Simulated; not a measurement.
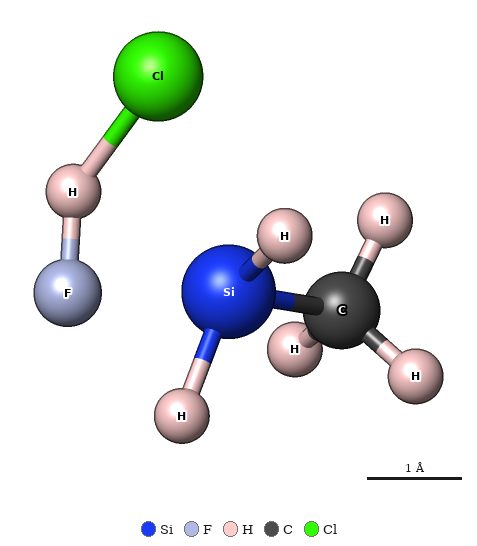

**Figure 1.** The structure as given in the input (ball-and-stick view, seen at a tilt). Bond lengths as drawn: Cl–H 1.63 Å, C–H 1.11 Å, C–Si 1.87 Å, F–H 1.09 Å and H–Si 1.50 to 1.51 Å.

## Molecular dynamics of CH6ClFSi (part 1 of 5)

The run: molecular dynamics of CH6ClFSi. Method and program: UKS PBE-D4/def2-SVP.

It belongs to a series of runs on one base structure; here: dynamics from the highest image of the converged band.

**Log**
```
Engine: dft, aarch64-unknown-linux-gnu
Functional definition: PBE
  parameter kappa = 0.804
  parameter beta = 0.06672455060314922
  exchange = pbe_x(kappa = kappa, mu = beta*pi^2/3)
  correlation = pbe_c(beta = beta)
1045 factors; their error is unknown
mean field evaluation 1: about -24222.6620 eV, gradient 3.9e1 eV
mean field evaluation 2: about -24212.8961 eV, gradient 5.6e1 eV
mean field evaluation 4: about -24229.5508 eV, gradient 5.3e0 eV
mean field evaluation 8: about -24229.6668 eV, gradient 6.2e-2 eV
mean field evaluation 16: about -24229.6019 eV, gradient 1.7e-5 eV
mean field -24229.60191059 eV, -890.4214468001 hartree, gradient 1.7e-5 eV, S^2 0.000000; 0 other end points of the search recorded, 0 dependent functions left out
the calculation of the forces begins
reference -24229.60194299 eV, -890.4214479907 hartree; 26, 26 occupied and 68, 68 virtual orbitals, 1045 factors
md step     0: t =     0.00 fs  T =   300.0 K  F+E_penalty+E_count = -24229.79798117 eV  E_kin = 0.310224 eV  conserved = -24229.48775717 eV  (28 SCF iters)
these checks for a lower state are left out or cut short: starts, cluster_reference, orbital_swaps, neighbouring_geometries, increment
1045 factors; their error is unknown
mean field -24229.59631403 eV, -890.4212411305 hartree, gradient 1.5e-5 eV, S^2 0.000000; 0 other end points of the search recorded, 0 dependent functions left out
the calculation of the forces begins
reference -24229.59634638 eV, -890.4212423193 hartree; 26, 26 occupied and 68, 68 virtual orbitals, 1045 factors
md step     1: t =     0.50 fs  T =   294.6 K  F+E_penalty+E_count = -24229.79236064 eV  E_kin = 0.304679 eV  conserved = -24229.48768139 eV  (30 SCF iters)
[... from here on the SCF iterations and repeated set-up lines of each step are left out, up to the last step ...]
md step     2: t =     1.00 fs  T =   279.7 K  F+E_penalty+E_count = -24229.77667907 eV  E_kin = 0.289214 eV  conserved = -24229.48746462 eV  (30 SCF iters)
md step     3: t =     1.50 fs  T =   258.4 K  F+E_penalty+E_count = -24229.75433501 eV  E_kin = 0.267163 eV  conserved = -24229.48717170 eV  (30 SCF iters)
md step     4: t =     2.00 fs  T =   235.0 K  F+E_penalty+E_count = -24229.72991446 eV  E_kin = 0.243024 eV  conserved = -24229.48689001 eV  (30 SCF iters)
md step     5: t =     2.50 fs  T =   213.8 K  F+E_penalty+E_count = -24229.70782928 eV  E_kin = 0.221129 eV  conserved = -24229.48670004 eV  (30 SCF iters)
md step     6: t =     3.00 fs  T =   197.7 K  F+E_penalty+E_count = -24229.69106190 eV  E_kin = 0.204415 eV  conserved = -24229.48664736 eV  (30 SCF iters)
md step     7: t =     3.50 fs  T =   187.3 K  F+E_penalty+E_count = -24229.68045394 eV  E_kin = 0.193726 eV  conserved = -24229.48672791 eV  (30 SCF iters)
md step     8: t =     4.00 fs  T =   181.7 K  F+E_penalty+E_count = -24229.67475506 eV  E_kin = 0.187859 eV  conserved = -24229.48689616 eV  (31 SCF iters)
md step     9: t =     4.50 fs  T =   178.2 K  F+E_penalty+E_count = -24229.67132339 eV  E_kin = 0.184236 eV  conserved = -24229.48708699 eV  (31 SCF iters)
md step    10: t =     5.00 fs  T =   174.0 K  F+E_penalty+E_count = -24229.66715232 eV  E_kin = 0.179915 eV  conserved = -24229.48723686 eV  (31 SCF iters)
md step    11: t =     5.50 fs  T =   166.9 K  F+E_penalty+E_count = -24229.65988564 eV  E_kin = 0.172588 eV  conserved = -24229.48729779 eV  (31 SCF iters)
md step    12: t =     6.00 fs  T =   156.0 K  F+E_penalty+E_count = -24229.64859024 eV  E_kin = 0.161346 eV  conserved = -24229.48724437 eV  (31 SCF iters)
md step    13: t =     6.50 fs  T =   142.2 K  F+E_penalty+E_count = -24229.63415337 eV  E_kin = 0.147073 eV  conserved = -24229.48708076 eV  (30 SCF iters)
md step    14: t =     7.00 fs  T =   128.0 K  F+E_penalty+E_count = -24229.61919510 eV  E_kin = 0.132348 eV  conserved = -24229.48684729 eV  (31 SCF iters)
md step    15: t =     7.50 fs  T =   116.8 K  F+E_penalty+E_count = -24229.60741322 eV  E_kin = 0.120797 eV  conserved = -24229.48661621 eV  (31 SCF iters)
md step    16: t =     8.00 fs  T =   112.1 K  F+E_penalty+E_count = -24229.60242879 eV  E_kin = 0.115954 eV  conserved = -24229.48647447 eV  (24 SCF iters)
md step    17: t =     8.50 fs  T =   116.0 K  F+E_penalty+E_count = -24229.60644453 eV  E_kin = 0.119959 eV  conserved = -24229.48648550 eV  (25 SCF iters)
md step    18: t =     9.00 fs  T =   128.2 K  F+E_penalty+E_count = -24229.61926896 eV  E_kin = 0.132610 eV  conserved = -24229.48665890 eV  (24 SCF iters)
md step    19: t =     9.50 fs  T =   146.3 K  F+E_penalty+E_count = -24229.63819375 eV  E_kin = 0.151255 eV  conserved = -24229.48693833 eV  (30 SCF iters)
md step    20: t =    10.00 fs  T =   166.0 K  F+E_penalty+E_count = -24229.65886911 eV  E_kin = 0.171644 eV  conserved = -24229.48722543 eV  (31 SCF iters)
md step    21: t =    10.50 fs  T =   183.2 K  F+E_penalty+E_count = -24229.67682534 eV  E_kin = 0.189404 eV  conserved = -24229.48742148 eV  (31 SCF iters)
md step    22: t =    11.00 fs  T =   194.9 K  F+E_penalty+E_count = -24229.68900357 eV  E_kin = 0.201537 eV  conserved = -24229.48746630 eV  (30 SCF iters)
md step    23: t =    11.50 fs  T =   200.5 K  F+E_penalty+E_count = -24229.69469259 eV  E_kin = 0.207333 eV  conserved = -24229.48735924 eV  (31 SCF iters)
md step    24: t =    12.00 fs  T =   201.5 K  F+E_penalty+E_count = -24229.69554657 eV  E_kin = 0.208390 eV  conserved = -24229.48715630 eV  (31 SCF iters)
md step    25: t =    12.50 fs  T =   200.9 K  F+E_penalty+E_count = -24229.69472267 eV  E_kin = 0.207776 eV  conserved = -24229.48694635 eV  (30 SCF iters)
md step    26: t =    13.00 fs  T =   201.8 K  F+E_penalty+E_count = -24229.69550669 eV  E_kin = 0.208692 eV  conserved = -24229.48681442 eV  (30 SCF iters)
md step    27: t =    13.50 fs  T =   206.2 K  F+E_penalty+E_count = -24229.69999248 eV  E_kin = 0.213185 eV  conserved = -24229.48680766 eV  (30 SCF iters)
md step    28: t =    14.00 fs  T =   214.1 K  F+E_penalty+E_count = -24229.70833872 eV  E_kin = 0.221419 eV  conserved = -24229.48692012 eV  (31 SCF iters)
md step    29: t =    14.50 fs  T =   224.1 K  F+E_penalty+E_count = -24229.71883207 eV  E_kin = 0.231728 eV  conserved = -24229.48710450 eV  (31 SCF iters)
md step    30: t =    15.00 fs  T =   233.3 K  F+E_penalty+E_count = -24229.72859328 eV  E_kin = 0.241294 eV  conserved = -24229.48729889 eV  (31 SCF iters)
md step    31: t =    15.50 fs  T =   238.9 K  F+E_penalty+E_count = -24229.73453477 eV  E_kin = 0.247084 eV  conserved = -24229.48745117 eV  (30 SCF iters)
md step    32: t =    16.00 fs  T =   238.6 K  F+E_penalty+E_count = -24229.73420870 eV  E_kin = 0.246683 eV  conserved = -24229.48752607 eV  (30 SCF iters)
md step    33: t =    16.50 fs  T =   231.0 K  F+E_penalty+E_count = -24229.72639106 eV  E_kin = 0.238886 eV  conserved = -24229.48750544 eV  (31 SCF iters)
md step    34: t =    17.00 fs  T =   216.6 K  F+E_penalty+E_count = -24229.71139212 eV  E_kin = 0.224007 eV  conserved = -24229.48738559 eV  (30 SCF iters)
md step    35: t =    17.50 fs  T =   197.2 K  F+E_penalty+E_count = -24229.69111498 eV  E_kin = 0.203935 eV  conserved = -24229.48718027 eV  (31 SCF iters)
md step    36: t =    18.00 fs  T =   175.9 K  F+E_penalty+E_count = -24229.66881761 eV  E_kin = 0.181891 eV  conserved = -24229.48692675 eV  (31 SCF iters)
md step    37: t =    18.50 fs  T =   156.5 K  F+E_penalty+E_count = -24229.64850104 eV  E_kin = 0.161815 eV  conserved = -24229.48668591 eV  (30 SCF iters)
md step    38: t =    19.00 fs  T =   142.6 K  F+E_penalty+E_count = -24229.63394306 eV  E_kin = 0.147415 eV  conserved = -24229.48652807 eV  (31 SCF iters)
md step    39: t =    19.50 fs  T =   136.5 K  F+E_penalty+E_count = -24229.62760722 eV  E_kin = 0.141102 eV  conserved = -24229.48650568 eV  (30 SCF iters)
md step    40: t =    20.00 fs  T =   138.5 K  F+E_penalty+E_count = -24229.62984410 eV  E_kin = 0.143217 eV  conserved = -24229.48662668 eV  (30 SCF iters)
md step    41: t =    20.50 fs  T =   146.9 K  F+E_penalty+E_count = -24229.63878404 eV  E_kin = 0.151939 eV  conserved = -24229.48684489 eV  (30 SCF iters)
md step    42: t =    21.00 fs  T =   158.6 K  F+E_penalty+E_count = -24229.65105351 eV  E_kin = 0.163977 eV  conserved = -24229.48707688 eV  (30 SCF iters)
md step    43: t =    21.50 fs  T =   170.0 K  F+E_penalty+E_count = -24229.66306176 eV  E_kin = 0.175826 eV  conserved = -24229.48723560 eV  (30 SCF iters)
md step    44: t =    22.00 fs  T =   179.0 K  F+E_penalty+E_count = -24229.67234295 eV  E_kin = 0.185077 eV  conserved = -24229.48726550 eV  (30 SCF iters)
md step    45: t =    22.50 fs  T =   184.9 K  F+E_penalty+E_count = -24229.67841462 eV  E_kin = 0.191251 eV  conserved = -24229.48716384 eV  (29 SCF iters)
md step    46: t =    23.00 fs  T =   189.4 K  F+E_penalty+E_count = -24229.68281880 eV  E_kin = 0.195836 eV  conserved = -24229.48698269 eV  (30 SCF iters)
md step    47: t =    23.50 fs  T =   194.9 K  F+E_penalty+E_count = -24229.68833358 eV  E_kin = 0.201530 eV  conserved = -24229.48680378 eV  (31 SCF iters)
md step    48: t =    24.00 fs  T =   204.0 K  F+E_penalty+E_count = -24229.69770830 eV  E_kin = 0.211003 eV  conserved = -24229.48670516 eV  (30 SCF iters)
md step    49: t =    24.50 fs  T =   218.3 K  F+E_penalty+E_count = -24229.71247182 eV  E_kin = 0.225747 eV  conserved = -24229.48672527 eV  (30 SCF iters)
md step    50: t =    25.00 fs  T =   237.4 K  F+E_penalty+E_count = -24229.73233144 eV  E_kin = 0.245480 eV  conserved = -24229.48685188 eV  (30 SCF iters)
md step    51: t =    25.50 fs  T =   259.5 K  F+E_penalty+E_count = -24229.75533914 eV  E_kin = 0.268302 eV  conserved = -24229.48703677 eV  (30 SCF iters)
md step    52: t =    26.00 fs  T =   281.8 K  F+E_penalty+E_count = -24229.77861397 eV  E_kin = 0.291390 eV  conserved = -24229.48722371 eV  (30 SCF iters)
md step    53: t =    26.50 fs  T =   301.6 K  F+E_penalty+E_count = -24229.79921397 eV  E_kin = 0.311846 eV  conserved = -24229.48736847 eV  (30 SCF iters)
md step    54: t =    27.00 fs  T =   316.6 K  F+E_penalty+E_count = -24229.81484100 eV  E_kin = 0.327395 eV  conserved = -24229.48744610 eV  (30 SCF iters)
md step    55: t =    27.50 fs  T =   325.7 K  F+E_penalty+E_count = -24229.82426641 eV  E_kin = 0.336821 eV  conserved = -24229.48744522 eV  (31 SCF iters)
md step    56: t =    28.00 fs  T =   328.9 K  F+E_penalty+E_count = -24229.82752135 eV  E_kin = 0.340155 eV  conserved = -24229.48736586 eV  (29 SCF iters)
md step    57: t =    28.50 fs  T =   327.5 K  F+E_penalty+E_count = -24229.82588811 eV  E_kin = 0.338666 eV  conserved = -24229.48722171 eV  (30 SCF iters)
md step    58: t =    29.00 fs  T =   323.6 K  F+E_penalty+E_count = -24229.82166242 eV  E_kin = 0.334618 eV  conserved = -24229.48704470 eV  (30 SCF iters)
md step    59: t =    29.50 fs  T =   319.8 K  F+E_penalty+E_count = -24229.81762848 eV  E_kin = 0.330744 eV  conserved = -24229.48688462 eV  (29 SCF iters)
md step    60: t =    30.00 fs  T =   318.6 K  F+E_penalty+E_count = -24229.81627395 eV  E_kin = 0.329478 eV  conserved = -24229.48679608 eV  (30 SCF iters)
md step    61: t =    30.50 fs  T =   321.2 K  F+E_penalty+E_count = -24229.81894807 eV  E_kin = 0.332132 eV  conserved = -24229.48681648 eV  (29 SCF iters)
md step    62: t =    31.00 fs  T =   327.2 K  F+E_penalty+E_count = -24229.82529985 eV  E_kin = 0.338355 eV  conserved = -24229.48694525 eV  (30 SCF iters)
md step    63: t =    31.50 fs  T =   334.8 K  F+E_penalty+E_count = -24229.83330711 eV  E_kin = 0.346169 eV  conserved = -24229.48713796 eV  (30 SCF iters)
md step    64: t =    32.00 fs  T =   341.0 K  F+E_penalty+E_count = -24229.83998805 eV  E_kin = 0.352671 eV  conserved = -24229.48731717 eV  (29 SCF iters)
md step    65: t =    32.50 fs  T =   343.5 K  F+E_penalty+E_count = -24229.84260426 eV  E_kin = 0.355203 eV  conserved = -24229.48740079 eV  (30 SCF iters, 3 dispersion substeps)
md step    66: t =    33.00 fs  T =   341.0 K  F+E_penalty+E_count = -24229.83992539 eV  E_kin = 0.352590 eV  conserved = -24229.48733494 eV  (30 SCF iters, 3 dispersion substeps)
md step    67: t =    33.50 fs  T =   334.5 K  F+E_penalty+E_count = -24229.83304717 eV  E_kin = 0.345926 eV  conserved = -24229.48712089 eV  (30 SCF iters, 3 dispersion substeps)
md step    68: t =    34.00 fs  T =   327.4 K  F+E_penalty+E_count = -24229.82534828 eV  E_kin = 0.338524 eV  conserved = -24229.48682395 eV  (30 SCF iters, 3 dispersion substeps)
md step    69: t =    34.50 fs  T =   323.9 K  F+E_penalty+E_count = -24229.82146485 eV  E_kin = 0.334912 eV  conserved = -24229.48655321 eV  (30 SCF iters, 3 dispersion substeps)
md step    70: t =    35.00 fs  T =   328.0 K  F+E_penalty+E_count = -24229.82561183 eV  E_kin = 0.339199 eV  conserved = -24229.48641290 eV  (30 SCF iters, 3 dispersion substeps)
md step    71: t =    35.50 fs  T =   341.9 K  F+E_penalty+E_count = -24229.83998422 eV  E_kin = 0.353533 eV  conserved = -24229.48645157 eV  (24 SCF iters, 3 dispersion substeps)
md step    72: t =    36.00 fs  T =   364.9 K  F+E_penalty+E_count = -24229.86400072 eV  E_kin = 0.377359 eV  conserved = -24229.48664173 eV  (30 SCF iters, 3 dispersion substeps)
md step    73: t =    36.50 fs  T =   394.4 K  F+E_penalty+E_count = -24229.89469822 eV  E_kin = 0.407795 eV  conserved = -24229.48690273 eV  (30 SCF iters, 3 dispersion substeps)
md step    74: t =    37.00 fs  T =   426.3 K  F+E_penalty+E_count = -24229.92795243 eV  E_kin = 0.440807 eV  conserved = -24229.48714548 eV  (30 SCF iters, 3 dispersion substeps)
md step    75: t =    37.50 fs  T =   457.0 K  F+E_penalty+E_count = -24229.95986435 eV  E_kin = 0.472557 eV  conserved = -24229.48730709 eV  (30 SCF iters, 3 dispersion substeps)
md step    76: t =    38.00 fs  T =   483.9 K  F+E_penalty+E_count = -24229.98777772 eV  E_kin = 0.500417 eV  conserved = -24229.48736078 eV  (30 SCF iters, 3 dispersion substeps)
md step    77: t =    38.50 fs  T =   506.2 K  F+E_penalty+E_count = -24230.01074207 eV  E_kin = 0.523432 eV  conserved = -24229.48731040 eV  (30 SCF iters, 3 dispersion substeps)
md step    78: t =    39.00 fs  T =   524.4 K  F+E_penalty+E_count = -24230.02948498 eV  E_kin = 0.542305 eV  conserved = -24229.48717959 eV  (30 SCF iters, 3 dispersion substeps)
md step    79: t =    39.50 fs  T =   540.6 K  F+E_penalty+E_count = -24230.04602615 eV  E_kin = 0.559016 eV  conserved = -24229.48701003 eV  (29 SCF iters, 3 dispersion substeps)
md step    80: t =    40.00 fs  T =   557.2 K  F+E_penalty+E_count = -24230.06301100 eV  E_kin = 0.576156 eV  conserved = -24229.48685451 eV  (31 SCF iters, 3 dispersion substeps)
md step    81: t =    40.50 fs  T =   576.5 K  F+E_penalty+E_count = -24230.08286488 eV  E_kin = 0.596097 eV  conserved = -24229.48676752 eV  (31 SCF iters, 3 dispersion substeps)
md step    82: t =    41.00 fs  T =   599.7 K  F+E_penalty+E_count = -24230.10693821 eV  E_kin = 0.620150 eV  conserved = -24229.48678779 eV  (29 SCF iters, 3 dispersion substeps)
md step    83: t =    41.50 fs  T =   626.6 K  F+E_penalty+E_count = -24230.13490730 eV  E_kin = 0.647985 eV  conserved = -24229.48692218 eV  (30 SCF iters, 3 dispersion substeps)
md step    84: t =    42.00 fs  T =   655.2 K  F+E_penalty+E_count = -24230.16467901 eV  E_kin = 0.677540 eV  conserved = -24229.48713851 eV  (30 SCF iters, 3 dispersion substeps)
md step    85: t =    42.50 fs  T =   682.3 K  F+E_penalty+E_count = -24230.19290138 eV  E_kin = 0.705529 eV  conserved = -24229.48737269 eV  (30 SCF iters, 3 dispersion substeps)
md step    86: t =    43.00 fs  T =   704.4 K  F+E_penalty+E_count = -24230.21596445 eV  E_kin = 0.728416 eV  conserved = -24229.48754868 eV  (30 SCF iters, 3 dispersion substeps)
md step    87: t =    43.50 fs  T =   719.1 K  F+E_penalty+E_count = -24230.23118666 eV  E_kin = 0.743584 eV  conserved = -24229.48760263 eV  (30 SCF iters, 3 dispersion substeps)
md step    88: t =    44.00 fs  T =   725.6 K  F+E_penalty+E_count = -24230.23780019 eV  E_kin = 0.750293 eV  conserved = -24229.48750685 eV  (30 SCF iters, 3 dispersion substeps)
md step    89: t =    44.50 fs  T =   725.4 K  F+E_penalty+E_count = -24230.23736637 eV  E_kin = 0.750082 eV  conserved = -24229.48728463 eV  (30 SCF iters, 3 dispersion substeps)
md step    90: t =    45.00 fs  T =   721.8 K  F+E_penalty+E_count = -24230.23339640 eV  E_kin = 0.746388 eV  conserved = -24229.48700873 eV  (30 SCF iters, 3 dispersion substeps)
md step    91: t =    45.50 fs  T =   718.9 K  F+E_penalty+E_count = -24230.23021750 eV  E_kin = 0.743441 eV  conserved = -24229.48677666 eV  (30 SCF iters, 3 dispersion substeps)
md step    92: t =    46.00 fs  T =   720.3 K  F+E_penalty+E_count = -24230.23147179 eV  E_kin = 0.744803 eV  conserved = -24229.48666910 eV  (30 SCF iters, 3 dispersion substeps)
md step    93: t =    46.50 fs  T =   727.4 K  F+E_penalty+E_count = -24230.23887720 eV  E_kin = 0.752164 eV  conserved = -24229.48671292 eV  (30 SCF iters, 3 dispersion substeps)
md step    94: t =    47.00 fs  T =   739.7 K  F+E_penalty+E_count = -24230.25180167 eV  E_kin = 0.764928 eV  conserved = -24229.48687339 eV  (30 SCF iters, 3 dispersion substeps)
md step    95: t =    47.50 fs  T =   755.0 K  F+E_penalty+E_count = -24230.26778282 eV  E_kin = 0.780707 eV  conserved = -24229.48707626 eV  (30 SCF iters, 3 dispersion substeps)
md step    96: t =    48.00 fs  T =   770.2 K  F+E_penalty+E_count = -24230.28366108 eV  E_kin = 0.796417 eV  conserved = -24229.48724436 eV  (30 SCF iters, 3 dispersion substeps)
md step    97: t =    48.50 fs  T =   782.8 K  F+E_penalty+E_count = -24230.29678708 eV  E_kin = 0.809463 eV  conserved = -24229.48732395 eV  (30 SCF iters, 3 dispersion substeps)
md step    98: t =    49.00 fs  T =   791.6 K  F+E_penalty+E_count = -24230.30589054 eV  E_kin = 0.818597 eV  conserved = -24229.48729328 eV  (30 SCF iters, 3 dispersion substeps)
md step    99: t =    49.50 fs  T =   797.1 K  F+E_penalty+E_count = -24230.31144434 eV  E_kin = 0.824282 eV  conserved = -24229.48716218 eV  (29 SCF iters, 3 dispersion substeps)
md step   100: t =    50.00 fs  T =   801.2 K  F+E_penalty+E_count = -24230.31551548 eV  E_kin = 0.828546 eV  conserved = -24229.48696916 eV  (30 SCF iters, 3 dispersion substeps)
md step   101: t =    50.50 fs  T =   806.9 K  F+E_penalty+E_count = -24230.32115078 eV  E_kin = 0.834376 eV  conserved = -24229.48677454 eV  (30 SCF iters, 3 dispersion substeps)
md step   102: t =    51.00 fs  T =   816.9 K  F+E_penalty+E_count = -24230.33140797 eV  E_kin = 0.844759 eV  conserved = -24229.48664867 eV  (30 SCF iters, 3 dispersion substeps)
md step   103: t =    51.50 fs  T =   833.2 K  F+E_penalty+E_count = -24230.34825709 eV  E_kin = 0.861610 eV  conserved = -24229.48664684 eV  (30 SCF iters, 3 dispersion substeps)
md step   104: t =    52.00 fs  T =   855.8 K  F+E_penalty+E_count = -24230.37172192 eV  E_kin = 0.884935 eV  conserved = -24229.48678680 eV  (31 SCF iters, 3 dispersion substeps)
md step   105: t =    52.50 fs  T =   882.5 K  F+E_penalty+E_count = -24230.39961327 eV  E_kin = 0.912575 eV  conserved = -24229.48703860 eV  (30 SCF iters, 3 dispersion substeps)
md step   106: t =    53.00 fs  T =   909.7 K  F+E_penalty+E_count = -24230.42800265 eV  E_kin = 0.940668 eV  conserved = -24229.48733472 eV  (30 SCF iters, 3 dispersion substeps)
md step   107: t =    53.50 fs  T =   932.9 K  F+E_penalty+E_count = -24230.45228106 eV  E_kin = 0.964687 eV  conserved = -24229.48759379 eV  (30 SCF iters, 3 dispersion substeps)
md step   108: t =    54.00 fs  T =   948.4 K  F+E_penalty+E_count = -24230.46843867 eV  E_kin = 0.980693 eV  conserved = -24229.48774580 eV  (30 SCF iters, 3 dispersion substeps)
md step   109: t =    54.50 fs  T =   953.9 K  F+E_penalty+E_count = -24230.47417347 eV  E_kin = 0.986426 eV  conserved = -24229.48774785 eV  (30 SCF iters, 3 dispersion substeps)
md step   110: t =    55.00 fs  T =   949.6 K  F+E_penalty+E_count = -24230.46954609 eV  E_kin = 0.981948 eV  conserved = -24229.48759799 eV  (30 SCF iters, 3 dispersion substeps)
md step   111: t =    55.50 fs  T =   937.7 K  F+E_penalty+E_count = -24230.45699411 eV  E_kin = 0.969656 eV  conserved = -24229.48733844 eV  (30 SCF iters, 3 dispersion substeps)
md step   112: t =    56.00 fs  T =   922.2 K  F+E_penalty+E_count = -24230.44064257 eV  E_kin = 0.953592 eV  conserved = -24229.48705106 eV  (30 SCF iters, 3 dispersion substeps)
md step   113: t =    56.50 fs  T =   907.3 K  F+E_penalty+E_count = -24230.42501054 eV  E_kin = 0.938176 eV  conserved = -24229.48683432 eV  (30 SCF iters, 3 dispersion substeps)
md step   114: t =    57.00 fs  T =   896.2 K  F+E_penalty+E_count = -24230.41349002 eV  E_kin = 0.926727 eV  conserved = -24229.48676316 eV  (30 SCF iters, 3 dispersion substeps)
md step   115: t =    57.50 fs  T =   890.0 K  F+E_penalty+E_count = -24230.40720443 eV  E_kin = 0.920352 eV  conserved = -24229.48685232 eV  (30 SCF iters, 3 dispersion substeps)
```

Timing: the PBE-D4/def2-SVP dynamics run behind this (10 atoms in its input) needed 8.7 min (wall time) on 2 threads of Arm Neoverse V1, with a peak memory of 0.17 GiB. Launch command: `dft run input.yaml --threads 2 --pin off --max-ram 3072MiB --backend cpu --events-out ev --progress --plain --runs-dir out`. The host was shared, so the time is rough. The program was a development build.
